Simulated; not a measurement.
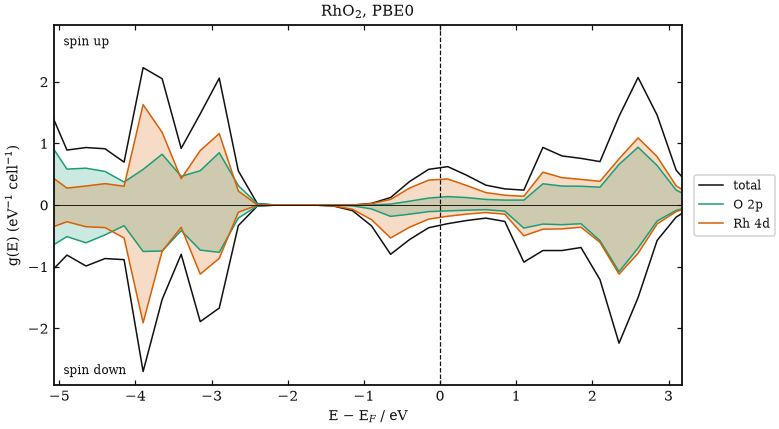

(Drawn from a calculation with the program.)

Density of states. Energies are counted from the Fermi level. The partial curves are projected on Löwdin-orthogonalised atomic shells. Spin-down states are drawn negative.

Input of the run:

```
crystal:
  lattice:
    - [0.0, 2.447315, 2.447315]
    - [2.447315, 0.0, 2.447315]
    - [2.447315, 2.447315, 0.0]
  atoms:
    - { symbol: Rh, position: [0.0, 0.0, 0.0], spin: -0.23 }
    - { symbol: O, position: [0.25, 0.25, 0.25] }
    - { symbol: O, position: [0.75, 0.75, 0.75] }
kpoints:
  mp_grid: { grid: [6, 6, 6], shift: [0, 0, 0] }
magnetization:
  spin_polarized: true
scf:
  occupations: { method: fermi_dirac, width: 0.029 }
hamiltonian:
  pseudopotentials: { kind: paw }
  xc: pbe0
basis:
  ecutwfc: 420
  fft_grid_basis: typed
output:
  forces: true
  stress: true
  eigenvalues: true
  bader: true
  populations: true
  elf: true
  write_potential: true
  volumetric_format: npy
  dos:
    e_range: [-12, 8]
    de: 0.05
    projected: { site_lists: { O: [O], Rh: [Rh] } }
```

Metal or insulator, and how many states lie at the Fermi level?

It is a metal. The density of states at the Fermi level is about 0.94 per eV and cell (mean within 0.25 eV), or 0.31 per atom.

Which states dominate at the Fermi level?

By projected weight, the states within 0.3 eV of the Fermi level are Rh 4d (65 %) and O 2p (25 %).

How spin-polarised are the states at the Fermi level?

At the Fermi level spin up gives about 0.6 and spin down about 0.33 states per eV, a polarisation (up − down)/(up + down) of about 0.3.

The structure was built from a prototype or by substitution, so it need not be a known phase. The cell is at −10 GPa in this functional.

Time and hardware: the run behind this (3 atoms in its input) took 42 s (wall time) on 2 threads (processor not recorded). The program was a development build.
